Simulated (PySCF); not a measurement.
NMR shielding calculation, with input and output: SiH$_{4}$O$_{2}$

The run: NMR shielding calculation of SiH$_{4}$O$_{2}$, SMILES O[SiH2]O. Method and program: GIAO PBE0/pcSseg-1 NMR shielding, non-relativistic, IEF-PCM water (PySCF 2.14.0).

The geometry comes from this level: PBE0-D3(BJ)/def2-SVP. It belongs to a series of runs on one base structure; here: solvent water. Figures and captions count atoms from 1; the log counts them from 0 in places.

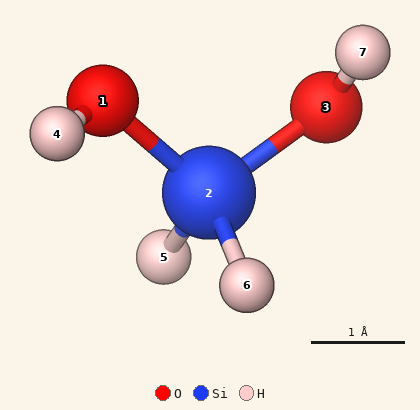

Figure 1. The structure (ball-and-stick view, seen at a tilt; atoms are numbered from 1 in the order of the input). Bond lengths as drawn: H–O 0.96 Å, H–Si 1.49 to 1.50 Å and O–Si 1.65 to 1.66 Å.

### Input file
```
{"job": {"kind": "nmr", "xc": "PBE0", "basis": "pcSseg-1", "solvent": "water", "pop": false}, "charge": 0, "multiplicity": 1}
O      1.217011    -0.662655    -0.282761
Si    -0.048355     0.392269    -0.055367
O     -1.461598    -0.375449    -0.438079
H      1.958040    -0.583183     0.323328
H      0.008778     1.560328    -0.970602
H     -0.012011     0.850284     1.371823
H     -1.627167    -1.213094     0.004861
```

The first line tells a small driver script what to run in PySCF; the rest is the geometry in Å.

Command:
```bash
OMP_NUM_THREADS=1 python <driver script> task.json out
```

### The program's output
```
coarse grid: 6280 points
cycle   1  E = -441.9437908574  dE =  2.185e-01  |g| = 9.236e-01  |ddm| = 2.275e+00
cycle   2  E = -441.7623831113  dE =  1.814e-01  |g| = 1.357e+00  |ddm| = 1.470e+00
cycle   3  E = -442.0897142342  dE = -3.273e-01  |g| = 4.451e-02  |ddm| = 9.728e-01
cycle   4  E = -442.0901085011  dE = -3.943e-04  |g| = 7.046e-03  |ddm| = 3.620e-02
cycle   5  E = -442.0901163555  dE = -7.854e-06  |g| = 3.628e-03  |ddm| = 8.113e-03
cycle   6  E = -442.0901184518  dE = -2.096e-06  |g| = 1.010e-03  |ddm| = 2.624e-03
final grid: 55832 points
cycle   7  E = -442.1259732282  dE = -1.000e-05  |g| = 6.491e-03  |ddm| = 9.835e-03
cycle   8  E = -442.1259657317  dE =  7.496e-06  |g| = 9.280e-03  |ddm| = 8.728e-03
cycle   9  E = -442.1259799392  dE = -1.421e-05  |g| = 1.728e-04  |ddm| = 5.353e-03
cycle  10  E = -442.1259799427  dE = -3.498e-09  |g| = 9.863e-05  |ddm| = 1.355e-04
cycle  11  E = -442.1259799442  dE = -1.476e-09  |g| = 2.870e-05  |ddm| = 6.981e-05
cycle  12  E = -442.1259799444  dE = -1.367e-10  |g| = 2.320e-06  |ddm| = 1.818e-05
```

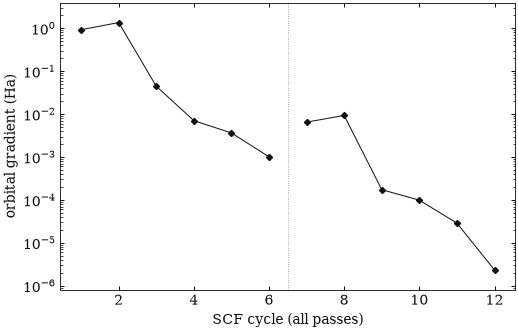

Figure 2. Convergence of the self-consistent field: orbital gradient against the SCF cycle. The dotted line marks the change from a coarse to the final integration grid. The first 6 cycles use a coarse grid, the final grid takes over at cycle 7, and the field converges after 12 cycles in all.

```
converged SCF energy = -442.1259799444

GIAO shielding tensors (ppm)
atom      isotropic    diamagn.    paramagn.     s11        s22        s33       span
  0 O      290.532     390.761    -100.228    237.856    294.844    338.897    101.041
  1 Si     376.116     877.805    -501.688    354.510    370.043    403.795     49.284
  2 O      288.676     389.856    -101.180    241.717    297.656    326.655     84.939
  3 H       28.953      30.482      -1.529     21.339     23.092     42.428     21.089
  4 H       26.520      28.679      -2.160     23.321     24.546     31.692      8.371
  5 H       26.150      29.229      -3.078     22.877     24.248     31.327      8.450
  6 H       28.654      30.381      -1.727     20.848     23.794     41.320     20.472
```

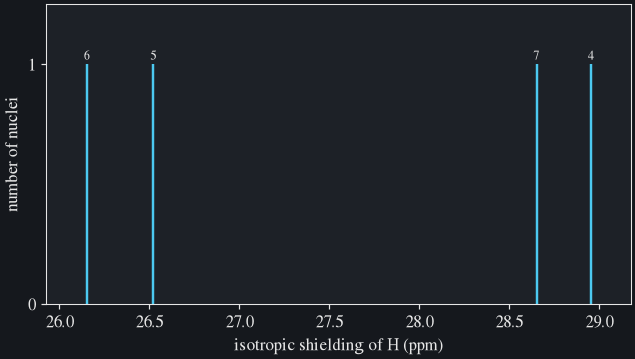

Figure 3. Isotropic shieldings of the hydrogen nuclei in this fixed geometry, labelled by atom number; shielding grows to the right, so chemical shift grows to the left. The least shielded is H6 (26.2 ppm), the most shielded H4 (29.0 ppm).

### Summary

```tsv
quantity	value
outcome	converged
total energy	−442.125980 hartree
HOMO	−8.53 eV
LUMO	1.20 eV
dipole moment	2.82 D
isotropic shielding, O	288.7 to 290.5 ppm
isotropic shielding, Si	376.1 ppm
isotropic shielding, H	26.2 to 29.0 ppm
hardware	1 CPU thread, shared host
wall time	3.4 s
peak memory	0.38 GiB
```

Hardware used: one thread of AMD EPYC. The machine was shared with other jobs.
